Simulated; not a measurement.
# InSe (R3m): zone-centre modes under pressure

Wanted: Grüneisen parameters and pressure coefficients of the modes of InSe (R3m).

Method: DFT PBEsol+D3(BJ), scalar-relativistic, plane waves, PAW; PAW set soft_1.

The database entry behind the starting cell differs from later determinations by our own check (c about 1.5 % long), so it need not match the best structure at ambient conditions.

### 1. Set-up

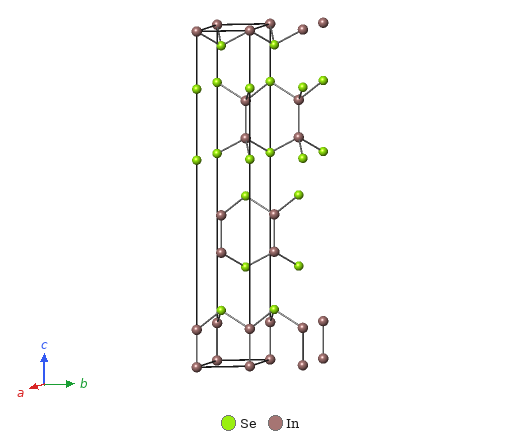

Start, viewed slightly off an axis; selenium green, indium brown. 1×2×1 cells are drawn. This picture shows the conventional cell, with its axes. Bonds to atoms that aren't drawn are left out. Some periodic images of atoms are drawn too.

### 2. Bringing the structure to rest

Harmonic phonons are second derivatives at a point where the forces vanish, and they are wanted at zero stress, so atoms and cell are relaxed first.

The input, input.yaml:

```yaml
crystal:
  lattice:
    - [2.0, 1.1547005384, 8.44]
    - [-2.0, 1.1547005384, 8.44]
    - [0.0, -2.3094010768, 8.44]
  atoms:
    - { symbol: Se, position: [0.3835, 0.3835, 0.3835] }
    - { symbol: Se, position: [0.1719, 0.1719, 0.1719] }
    - { symbol: In, position: [1.0, 0.0, 0.0] }
    - { symbol: In, position: [0.8886, 0.8886, 0.8886] }
kpoints:
  mp_grid: { grid: [12, 12, 12] }
hamiltonian:
  xc: pbesol
  dispersion: d3bj
  pseudopotentials: { kind: paw, paw: { folder: soft_1 }, xc_functional: pbe }
scf:
  occupations: { method: gaussian, width: 0.02 }
output:
  forces: true
  stress: true
  eigenvalues: true
  write_density: true
  write_potential: true
  elf: true
  volumetric_format: npy
relax:
  adjacent_minimum: "off"
  f_tol: 0.005
  max_steps: 80
  cell: { stress_tol: 0.05 }
```

Command:

```bash
dft run input.yaml --threads 8 --pin off --max-ram 16384MiB --backend cpu --events-out ev --progress --plain --runs-dir out
```

Numbers of over 12 decimals in the logs are rounded to 6 here.

The log of the run:

```text
basis.fft_grid_basis auto: the FFT boxes are laid along the combinations [[1, -1, 0], [0, 1, 0], [0, -1, 1]] of the cell's own vectors, 4.000, 8.750 and 4.000 Å long. The dense box has 27×60×27 points. Along the cell's own vectors, as sized, it would have 60×60×60, 4.94 times as many. Of the 6 symmetry operations that the crystal satisfies within crystal.symmetry.tolerance (time reversal apart; of a slab, those that  [...]
Engine: dft, aarch64-unknown-linux-gnu
Pseudopotentials: kind: paw
Pseudopotential: Se, paw, valence charge 16, recommended cutoff 420 eV (normal), soft_1/Se.paw
Pseudopotential: In, paw, valence charge 13, recommended cutoff 420 eV (normal), soft_1/In.paw
Functional definition: PBEsol
  exchange = pbesol_x
  correlation = pbesol_c
Crystal: 4 atoms, lattice volume = 116.948 Å³
Basis set: ecut = 420 eV, 2309 PW (Γ), FFT grids on a1−a2, a2, −a2+a3, exchange–correlation on 54×120×54 points (8 copies of the dense FFT grid, shifted against one another)
Bands: 35, of which v1, the nominal top of the filled ones, is band 29 counted from 1 (28 counted from 0)
Symmetry: 6 space group operations
Space group: R3m (ITA 160), of the structure as read, at distance tolerance 4.9e-5 Å
k-points: 189 of 1728 (time reversal used)
Non-local potential: Se, projectors of the file, l = 0: 2, l = 1: 2, l = 2: 3, l = 3: 1
Non-local potential: In, projectors of the file, l = 0: 2, l = 1: 2, l = 2: 2, l = 3: 1
PAW form: soft (Blöchl's): semilocal exchange-correlation on the pseudo side does not see the compensation charge
PAW frozen core: Se, regenerated for the run's functional, and the local potential with it (the file was generated under x = pbe(κ = 0.804, μ = 0.219515), c = pbe(β = 0.066725))
PAW frozen core: In, regenerated for the run's functional, and the local potential with it (the file was generated under x = pbe(κ = 0.804, μ = 0.219515), c = pbe(β = 0.066725))
PAW one-centre angular grid: Se, 590 points (default); XC on 64 Gauss nodes
PAW one-centre angular grid: In, 590 points (default); XC on 64 Gauss nodes
Initial density: superposition of atomic densities (chi_scale 0.1, normalization cell, long waves kept (reshape's long-wave potential 0.70 eV rms))
Initial wavefunctions: pseudopotential atomic-orbital guess
Functional: x = pbesol(κ = 0.804, μ = 0.123457), c = pbesol(β = 0.046)
SCF iter   1: F=—  HF=-21905.181121 eV  |F-HF|=—  |Δ(HF+E_count)|=         —  Δρ=4.96e-2  dr2=1.53e1  ethr=3.10e-3  ⟨swp⟩=6.9  Hψ=28269  notcnv=0
preconditioner: auto → Resta (q_TF=auto, 2.427 Å⁻¹)  ε∞=3.1  [insulator: Δε(μ)=0.164 eV  Ē_g=14.509 eV  σ=0.020 eV  W_gap=1.00  n_scr=30 (ndim 8)  ℏωp=21.2 eV  f_vac=0.029  D(μ)=0.00/eV (n_scr^D=0)  ε∞_Penn≈3.1]
SCF iter   2: F=—  HF=-21902.633246 eV  |F-HF|=—  |Δ(HF+E_count)|=    2.55e0  Δρ=1.93e-2  dr2=4.86e-1  ethr=3.10e-3  ⟨swp⟩=4.6  Hψ=14476  notcnv=0  defer=218
SCF iter   3: F=—  HF=-21902.488124 eV  |F-HF|=—  |Δ(HF+E_count)|=   1.45e-1  Δρ=1.11e-2  dr2=1.12e-1  ethr=8.38e-4  ⟨swp⟩=3.0  Hψ=14333  notcnv=0  defer=221
SCF iter   4: F=—  HF=-21902.453515 eV  |F-HF|=—  |Δ(HF+E_count)|=   3.46e-2  Δρ=1.47e-3  dr2=5.78e-3  ethr=1.93e-4  ⟨swp⟩=2.9  Hψ=12733  notcnv=0  defer=221
SCF iter   5: F=—  HF=-21902.451251 eV  |F-HF|=—  |Δ(HF+E_count)|=   2.26e-3  Δρ=7.69e-4  dr2=9.40e-4  ethr=9.97e-6  ⟨swp⟩=2.0  Hψ=12788  notcnv=0  defer=221
SCF iter   6: F=—  HF=-21902.451795 eV  |F-HF|=—  |Δ(HF+E_count)|=   5.44e-4  Δρ=1.87e-4  dr2=1.51e-4  ethr=1.62e-6  ⟨swp⟩=2.0  Hψ=8576  notcnv=0  defer=221
SCF iter   7: F=—  HF=-21902.451821 eV  |F-HF|=—  |Δ(HF+E_count)|=   2.59e-5  Δρ=5.37e-5  dr2=1.07e-5  ethr=2.60e-7  ⟨swp⟩=2.0  Hψ=7517  notcnv=0  defer=221
SCF iter   8: F=—  HF=-21902.451839 eV  |F-HF|=—  |Δ(HF+E_count)|=   1.75e-5  Δρ=1.85e-5  dr2=5.93e-7  ethr=1.84e-8  ⟨swp⟩=2.0  Hψ=9927  notcnv=0  defer=221
SCF iter   9: F=—  HF=-21902.451839 eV  |F-HF|=—  |Δ(HF+E_count)|=   3.12e-7  Δρ=6.27e-6  dr2=1.54e-7  ethr=1.72e-10  ⟨swp⟩=16.0  Hψ=60575  notcnv=0
SCF iter  10: F=-21902.451839 eV  HF=-21902.451839 eV  |F-HF|=7.59e-9  |Δ(HF+E_count)|=   2.47e-8  Δρ=2.68e-6  dr2=1.44e-8  ethr=1.72e-10  ⟨swp⟩=8.5  Hψ=42239  notcnv=0
SCF 1 converged in 10 iterations: F = -21902.451839 eV  dr2 = 1.44e-8
  Residual-converged pass: ⟨swp⟩=1.0  Hψ=7371  notcnv=0  max |occ|·‖R‖ = 7.1e-9 eV (tolerance 1.0e-8 eV)  dr2=1.44e-8  dr2_onsite=1.01e-8  max |Δocc| = 1.4e-42
  greatest PAW one-centre occupation: 1.000 electrons in one spin orbital (limit 2), on the Se atom at site 1 (counted from 0), in its partial waves of l = 2
relax step   1: F+E_penalty+E_count = -21902.45183888 eV  Δ(F+E_penalty+E_count) = +0.000e0 eV  max|allowed force component| = 2.903e-1 eV/Å  Δτ_max = 0.0000 Å  P = -1.439 GPa  Ω = 116.948 Å³  (10 SCF iters, dr2 threshold 1.00e-7 eV, accepted)
Crystal: 4 atoms, lattice volume = 105.866 Å³
Basis set: ecut = 420 eV, 2079 PW (Γ), FFT grids on a1−a2, a2, −a2+a3, exchange–correlation on 54×120×54 points (8 copies of the dense FFT grid, shifted against one another)
Initial density: handed on by an earlier stage of this run
Initial wavefunctions: those handed on with the density
iter 1 solved again at ethr=8.36e-4 eV; its pass at ethr=3.10e-3 eV (dr2=4.85e-1 eV) is discarded
SCF iter   1: F=—  HF=-21902.542151 eV  |F-HF|=—  |Δ(HF+E_count)|=         —  Δρ=1.28e-2  dr2=4.92e-1  ethr=8.36e-4  ⟨swp⟩=1.1  Hψ=33622  notcnv=0
preconditioner: auto → Resta (q_TF=auto, 2.468 Å⁻¹)  ε∞=3.5  [insulator: Δε(μ)=0.557 eV  Ē_g=14.156 eV  σ=0.020 eV  W_gap=1.00  n_scr=30 (ndim 8)  ℏωp=22.2 eV  f_vac=0.028  D(μ)=0.00/eV (n_scr^D=0)  ε∞_Penn≈3.5]
SCF iter   2: F=—  HF=-21902.445523 eV  |F-HF|=—  |Δ(HF+E_count)|=   9.66e-2  Δρ=4.51e-3  dr2=1.35e-2  ethr=8.36e-4  ⟨swp⟩=3.0  Hψ=9412  notcnv=0
SCF iter   3: F=—  HF=-21902.442354 eV  |F-HF|=—  |Δ(HF+E_count)|=   3.17e-3  Δρ=2.04e-3  dr2=3.00e-3  ethr=2.32e-5  ⟨swp⟩=2.2  Hψ=14440  notcnv=0  defer=212
SCF iter   4: F=—  HF=-21902.442707 eV  |F-HF|=—  |Δ(HF+E_count)|=   3.54e-4  Δρ=7.26e-4  dr2=4.85e-4  ethr=5.17e-6  ⟨swp⟩=2.0  Hψ=12806  notcnv=0  defer=212
SCF iter   5: F=—  HF=-21902.442912 eV  |F-HF|=—  |Δ(HF+E_count)|=   2.05e-4  Δρ=3.01e-4  dr2=6.79e-5  ethr=8.37e-7  ⟨swp⟩=2.0  Hψ=12791  notcnv=0  defer=212
SCF iter   6: F=—  HF=-21902.442926 eV  |F-HF|=—  |Δ(HF+E_count)|=   1.43e-5  Δρ=6.23e-5  dr2=4.13e-6  ethr=1.17e-7  ⟨swp⟩=2.0  Hψ=8076  notcnv=0  defer=212
SCF iter   7: F=—  HF=-21902.442931 eV  |F-HF|=—  |Δ(HF+E_count)|=   4.17e-6  Δρ=2.77e-5  dr2=7.94e-7  ethr=6.90e-10  ⟨swp⟩=13.4  Hψ=64256  notcnv=0
[...]
SCF iter   5: F=—  HF=-21902.493248 eV  |F-HF|=—  |Δ(HF+E_count)|=   7.79e-5  Δρ=1.38e-4  dr2=1.96e-5  ethr=3.13e-7  ⟨swp⟩=2.0  Hψ=12329  notcnv=0  defer=20
SCF iter   6: F=—  HF=-21902.493254 eV  |F-HF|=—  |Δ(HF+E_count)|=   5.62e-6  Δρ=4.06e-5  dr2=1.85e-6  ethr=3.37e-8  ⟨swp⟩=2.0  Hψ=12076  notcnv=0  defer=20
SCF iter   7: F=—  HF=-21902.493257 eV  |F-HF|=—  |Δ(HF+E_count)|=   3.35e-6  Δρ=1.85e-5  dr2=3.58e-7  ethr=3.19e-9  ⟨swp⟩=2.0  Hψ=10186  notcnv=0  defer=20
SCF iter   8: F=—  HF=-21902.493258 eV  |F-HF|=—  |Δ(HF+E_count)|=   3.53e-7  Δρ=4.37e-6  dr2=2.50e-8  ethr=6.17e-10  ⟨swp⟩=2.0  Hψ=10942  notcnv=0  defer=20
SCF iter   9: F=—  HF=-21902.493258 eV  |F-HF|=—  |Δ(HF+E_count)|=   1.39e-8  Δρ=1.53e-6  dr2=2.76e-9  ethr=4.31e-11  ⟨swp⟩=2.0  Hψ=12076  notcnv=0  defer=20
SCF iter  10: F=—  HF=-21902.493258 eV  |F-HF|=—  |Δ(HF+E_count)|=   2.66e-9  Δρ=4.17e-7  dr2=3.31e-10  ethr=4.75e-12  ⟨swp⟩=2.0  Hψ=12076  notcnv=0  defer=20
SCF iter  11: F=—  HF=-21902.493258 eV  |F-HF|=—  |Δ(HF+E_count)|=  2.91e-10  Δρ=2.41e-7  dr2=1.68e-10  ethr=1.00e-12  ⟨swp⟩=7.2  Hψ=35320  notcnv=0
SCF iter  12: F=-21902.493258 eV  HF=-21902.493258 eV  |F-HF|=7.28e-12  |Δ(HF+E_count)|=  5.09e-11  Δρ=8.33e-8  dr2=9.82e-12  ethr=1.00e-12  ⟨swp⟩=4.0  Hψ=34503  notcnv=0
the search or the solves at the SCF's close seem to have found levels that the self-consistency loop had missed (the run counts 3). By its estimate they hold under 1e-12 electrons; where the run keeps them, the occupations were computed again with them
SCF 3 converged in 12 iterations: F = -21902.493258 eV  dr2 = 9.82e-12
relax step   3: F+E_penalty+E_count = -21902.49325761 eV  Δ(F+E_penalty+E_count) = -4.142e-2 eV  max|allowed force component| = 8.126e-2 eV/Å  Δτ_max = 0.0591 Å  P = -0.316 GPa  Ω = 111.774 Å³  energy of the carried Pulay correction = +5.070e-4 eV  (12 SCF iters, accepted)
[...]
relax step   4: F+E_penalty+E_count = -21902.49984717 eV  Δ(F+E_penalty+E_count) = -6.590e-3 eV  max|allowed force component| = 7.265e-2 eV/Å  Δτ_max = 0.0724 Å  P = +0.108 GPa  Ω = 108.580 Å³  energy of the carried Pulay correction = +8.400e-4 eV  (7 SCF iters, dr2 threshold 4.00e-7 eV, accepted)
[...]
relax step   5: F+E_penalty+E_count = -21902.49829300 eV  Δ(F+E_penalty+E_count) = +1.554e-3 eV  max|allowed force component| = 1.058e-1 eV/Å  Δτ_max = 0.0216 Å  P = +0.170 GPa  Ω = 109.435 Å³  energy of the carried Pulay correction = +7.493e-4 eV  (6 SCF iters, dr2 threshold 3.30e-7 eV, rejected (line search))
[...]
relax step   6: F+E_penalty+E_count = -21902.50131925 eV  Δ(F+E_penalty+E_count) = -1.472e-3 eV  max|allowed force component| = 2.141e-2 eV/Å  Δτ_max = 0.0156 Å  P = +0.011 GPa  Ω = 109.290 Å³  energy of the carried Pulay correction = +7.646e-4 eV  (9 SCF iters, accepted)
[...]
relax step   7: F+E_penalty+E_count = -21902.50141652 eV  Δ(F+E_penalty+E_count) = -9.727e-5 eV  max|allowed force component| = 7.867e-4 eV/Å  Δτ_max = 0.0061 Å  P = +0.002 GPa  Ω = 109.513 Å³  energy of the carried Pulay correction = +7.411e-4 eV  (6 SCF iters, dr2 threshold 2.86e-8 eV, accepted)
Initial wavefunctions: pseudopotential atomic-orbital guess (no wavefunctions were taken with the density)
iter 1 solved again at ethr=9.68e-8 eV; its pass at ethr=3.10e-3 eV (dr2=5.61e-5 eV) is discarded
SCF iter   1: F=—  HF=-21902.500715 eV  |F-HF|=—  |Δ(HF+E_count)|=         —  Δρ=6.23e-5  dr2=8.40e-7  ethr=9.68e-8  ⟨swp⟩=3.2  Hψ=46104  notcnv=0
preconditioner: auto → Resta (q_TF=auto, 2.454 Å⁻¹)  ε∞=3.4  [insulator: Δε(μ)=0.341 eV  Ē_g=14.008 eV  σ=0.020 eV  W_gap=1.00  n_scr=30 (ndim 8)  ℏωp=21.9 eV  f_vac=0.048  D(μ)=0.00/eV (n_scr^D=0)  ε∞_Penn≈3.4]
SCF iter   2: F=—  HF=-21902.500716 eV  |F-HF|=—  |Δ(HF+E_count)|=   7.49e-7  Δρ=3.21e-5  dr2=2.56e-7  ethr=1.45e-9  ⟨swp⟩=2.0  Hψ=11595  notcnv=0
SCF iter   3: F=—  HF=-21902.500716 eV  |F-HF|=—  |Δ(HF+E_count)|=   1.07e-7  Δρ=7.52e-6  dr2=1.89e-8  ethr=4.41e-10  ⟨swp⟩=2.0  Hψ=10209  notcnv=0
SCF iter   4: F=—  HF=-21902.500716 eV  |F-HF|=—  |Δ(HF+E_count)|=  7.86e-10  Δρ=8.12e-7  dr2=1.64e-9  ethr=3.26e-11  ⟨swp⟩=2.0  Hψ=12096  notcnv=0
SCF iter   5: F=—  HF=-21902.500716 eV  |F-HF|=—  |Δ(HF+E_count)|=  4.51e-10  Δρ=3.25e-7  dr2=1.12e-10  ethr=2.83e-12  ⟨swp⟩=2.0  Hψ=12096  notcnv=0
SCF iter   6: F=-21902.500716 eV  HF=-21902.500716 eV  |F-HF|=2.55e-11  |Δ(HF+E_count)|=  1.38e-10  Δρ=1.09e-7  dr2=2.03e-11  ethr=1.00e-12  ⟨swp⟩=6.0  Hψ=30357  notcnv=0
SCF 8 converged in 6 iterations: F = -21902.500716 eV  dr2 = 2.03e-11
relax step   8: F+E_penalty+E_count = -21902.50071574 eV  Δ(F+E_penalty+E_count) = +7.008e-4 eV  max|allowed force component| = 8.954e-4 eV/Å  Δτ_max = 0.0000 Å  P = -0.001 GPa  Ω = 109.513 Å³  stress off target by 1.94e-3 GPa  SCF on the basis re-selected at this cell (its energy is not comparable with the rows above)  (6 SCF iters)
basis re-selected at this cell: Δ(F+E_penalty+E_count) = +7.008e-4 eV, ΔP = -0.002 GPa vs the last step (what re-selecting the basis moved, of the pressure what is left beyond the Pulay correction that the steps carried, after the strain that the cell walked since its last selection, with what the two solves' SCF thresholds leave and, on support functions, any second-order correction that the steps lacked; it is no m [...]
SCF converged after 6 iterations
Free energy (F): -21902.500716 eV
Harris-Foulkes:  -21902.500716 eV  (|F-HF|=2.55e-11)
Internal energy: -21902.500716 eV  (E = F + TS)
E sigma→0 (E₀):  -21902.500716 eV
Fermi energy:    8.106843 eV
--- Per-component energies (eV) ---
  E_band       = -883.590904
  E_kinetic    = 660.433136
  E_local      = -7981.929052  (includes V_loc(G=0)·N_el)
  E_nonlocal   = -48.305101
  E_hartree    = 3890.061924
  E_xc         = -452.791320
  E_vxc        = -360.276363  (∫ρ·V_xc dr)
  E_paw        = -12448.910527  (= ΣΔE_a)
  E_vpaw       = -933.637086  (= ΣTr[D̂ρ^β])
  E_aug_tail   = -0.000441  (compensation charges beyond the density's cutoff)
  E_ewald      = -5522.310081
  E_disp       = -1.237965  (pairwise vdW)
  E_core_change = 2.488711  (= ΣΔE_core)
  E_smearing   = -0.000000  (= −TS)
  E_closure    = 0.000000  (closes the sum)
  Σ components = -21902.500716   (vs F -21902.500716, Δ=0.00e0)
--- Forces (eV/Å), atoms counted from 1 ---
  atom   1  Se    -0.00000000    -0.00000000    -0.00054048
  atom   2  Se     0.00000000     0.00000000     0.00042767
  atom   3  In     0.00000000    -0.00000000    -0.00078276
  atom   4  In    -0.00000000    -0.00000000     0.00089539
  max |Σ_I F_I| component: 1.86e-7 eV/Å
--- Stress (GPa, compression-positive) ---
        0.000155       0.000000       0.000000
       -0.000000       0.000155      -0.000000
        0.000000      -0.000000      -0.001945
  P = ⅓ Tr σ = -0.0005 GPa (-0.005 kbar)
--- Band table (eV; the first three rows and the last of 189) ---
  k-point 0: bands = [... 25 lower, 6.4728, 6.4728, 6.7127, 6.7127, 9.8747, 10.0163, 12.2448, 12.2448, ... 2 higher]
  k-point 1: bands = [... 25 lower, 6.3249, 6.3687, 6.6402, 6.6526, 10.0146, 10.4086, 11.8097, 12.3116, ... 2 higher]
  k-point 2: bands = [... 25 lower, 6.0863, 6.1201, 6.4377, 6.7427, 10.1267, 10.5829, 11.6186, 12.3076, ... 2 higher]
  k-point 188: bands = [... 25 lower, 6.4009, 6.7974, 6.7974, 7.9363, 8.2774, 10.1114, 12.1054, 12.1054, ... 2 higher]
--- Relaxed structure (7 steps of the walk, 5 accepted, 1 SCFs on fresh bases) ---
  F+E_penalty+E_count = -21902.50071574 eV   max|allowed force component| = 8.954e-4 eV/Å   (the final SCF, on the basis selected at the relaxed cell)
  cell:  # Å, volume = 109.5125 Å³
    - [1.980390, 1.143378, 8.060684]
    - [-1.980390, 1.143378, 8.060684]
    - [0, -2.286757, 8.060684]
  atoms:
    - { symbol: Se, position: [0.387819, 0.387819, 0.387819] }
    - { symbol: Se, position: [0.167568, 0.167568, 0.167568] }
    - { symbol: In, position: [1.001148, 0.0011479, 0.0011479] }
    - { symbol: In, position: [0.887465, 0.887465, 0.887465] }
```

The job ended after 3.1 min (8 threads of Arm Neoverse N1, shared host; peak memory 0.94 GiB; 25 min of CPU time).

Relaxation path:

| step | energy less that of the first step (eV) | largest force component (eV/Å) | pressure (GPa) | volume (Å³) |
| --- | --- | --- | --- | --- |
| 1 | 0.0000 | 0.2903 | -1.44 | 116.95 |
| 2 | 0.0089 | 0.9529 | 1.13 | 105.87 |
| 3 | -0.0414 | 0.0813 | -0.32 | 111.77 |
| 4 | -0.0480 | 0.0727 | 0.11 | 108.58 |
| 5 | -0.0465 | 0.1058 | 0.17 | 109.43 |
| 6 | -0.0495 | 0.0214 | 0.01 | 109.29 |
| 7 | -0.0496 | 0.0008 | 0.00 | 109.51 |
| 8* | -0.0489 | 0.0009 | 0.00 | 109.51 |

Relaxation steps marked * repeat the geometry before them on a plane-wave basis chosen anew for their cell, so energy and pressure can jump there. Relaxation steps 2, 5 were tried and not accepted.

Forces are held to the 6 operations that the run works with; a distortion that breaks them can't arise in this run.

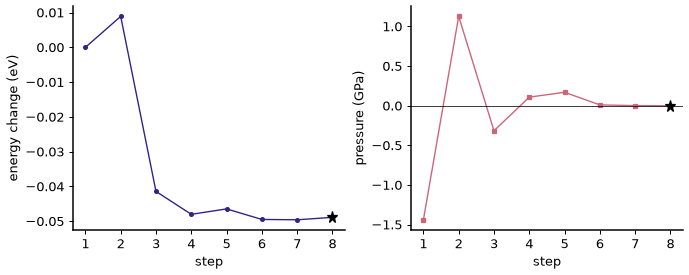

Energy and pressure along the relaxation. Stars mark steps on a basis chosen anew.

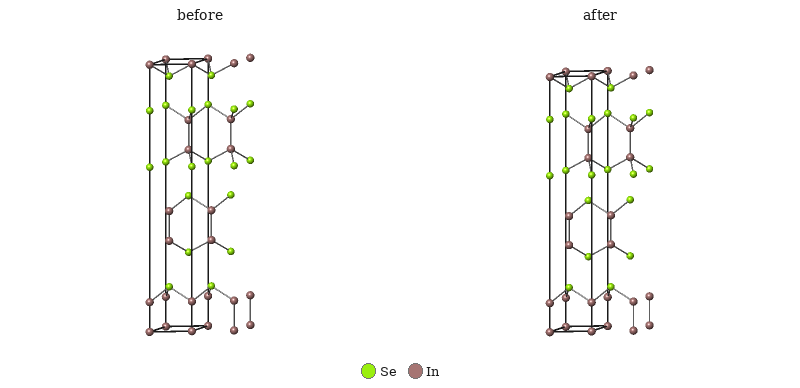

Before and after, at one scale. Bonds to atoms that aren't drawn are left out.

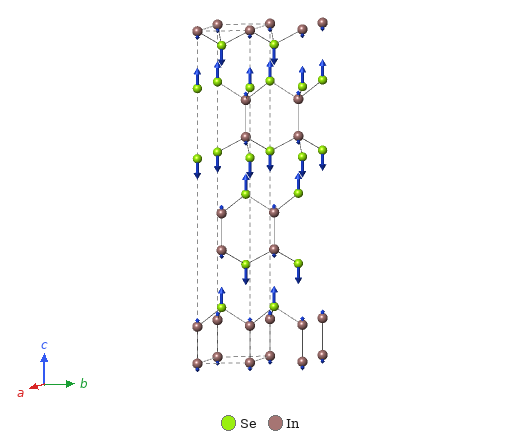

Displacements in the relaxation, exaggerated, measured against the changing cell; the longest in the cell stands for 0.10 Å. Bonds to atoms that aren't drawn are left out. 1×2×1 conventional cells are drawn. Some periodic images of atoms are drawn too.

| conventional cell, symmetrised | before | after | change |
| --- | --- | --- | --- |
| a (Å) | 4.000 | 3.961 | -1.0 % |
| b (Å) | 4.000 | 3.961 | -1.0 % |
| c (Å) | 25.320 | 24.182 | -4.5 % |
| volume (Å³/atom) | 29.24 | 27.38 | -6.4 % |

The atoms that moved most (Å, as changes of fractional coordinates times the final cell):

| atom | dx | dy | dz | length |
| --- | --- | --- | --- | --- |
| Se2 | 0.000 | 0.000 | -0.105 | 0.105 |
| Se1 | 0.000 | 0.000 | 0.104 | 0.104 |
| In3 | 0.000 | 0.000 | 0.028 | 0.028 |
| In4 | 0.000 | 0.000 | -0.027 | 0.027 |

The relaxed structure:

```xyz
4
Lattice="1.9804 1.1434 8.0607 -1.9804 1.1434 8.0607 0.0000 -2.2868 8.0607" Properties=species:S:1:pos:R:3 pbc="T T T"
Se    0.0000    0.0000    9.3783
Se    0.0000    0.0000    4.0521
In    1.9804    1.1434    8.0884
In    0.0000    0.0000   21.4607
```

Numbers from this step:

```yaml
pressure: -5.45e-4 GPa
gap_on_the_k_mesh: 0.3411 eV
volume_per_atom: 27.38 Å³
```

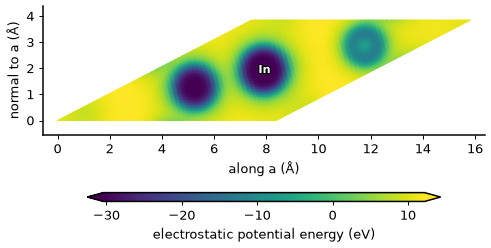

Electrostatic potential energy in the ac plane of the cell as run, not the conventional one, at fractional y = 0.001, with atoms of In within 0.2 Å of it. With pseudopotentials it is smooth inside the atoms' cores, unlike the true potential. The map starts off the cell's origin, so that atoms lie inside it.

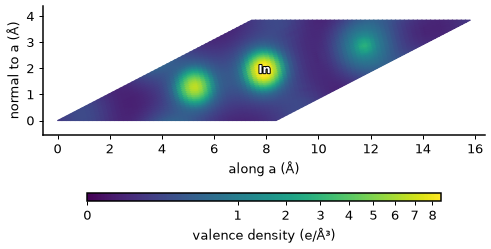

Valence density in the ac plane of the cell as run, not the conventional one, at fractional y = 0.001, with atoms of In within 0.2 Å of it. It is the smooth field of the valence electrons, not physical close to the nuclei. The map starts off the cell's origin, so that atoms lie inside it. The colour scale is stretched toward low values.

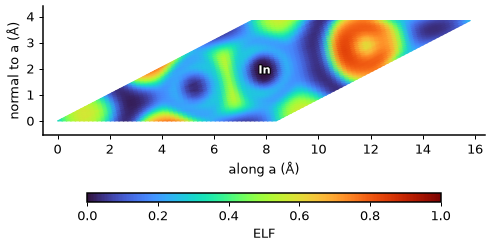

ELF in the ac plane of the cell as run, not the conventional one, at fractional y = 0.001, with atoms of In within 0.2 Å of it. It is the smooth field of the valence electrons, not physical close to the nuclei. The map starts off the cell's origin, so that atoms lie inside it.

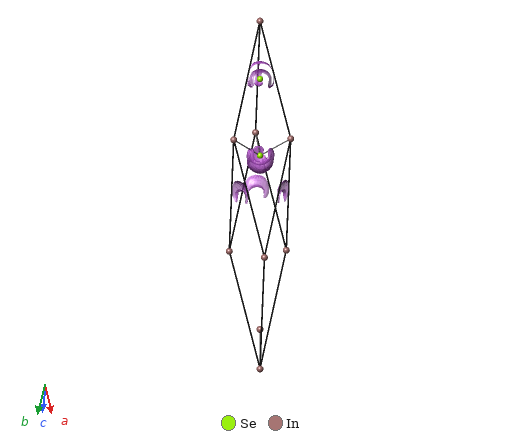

Surface of ELF = 0.78. Drawn on the cell as run, not the conventional one. Bonds to atoms that aren't drawn are left out.

In this step the volume went from 29.24 to 27.38 Å³/atom.

(Continued in part 2 of 3.)

[Logs are printed without paths, hosts, clocks, repeated set-up lines and the standing remarks that a program may print on its own settings, such as how far it seeks lower states.]

[Hosts, paths, dates, database ids (printed as entryN), source tags and the programs' standing remarks are cut or masked in the printed files.]
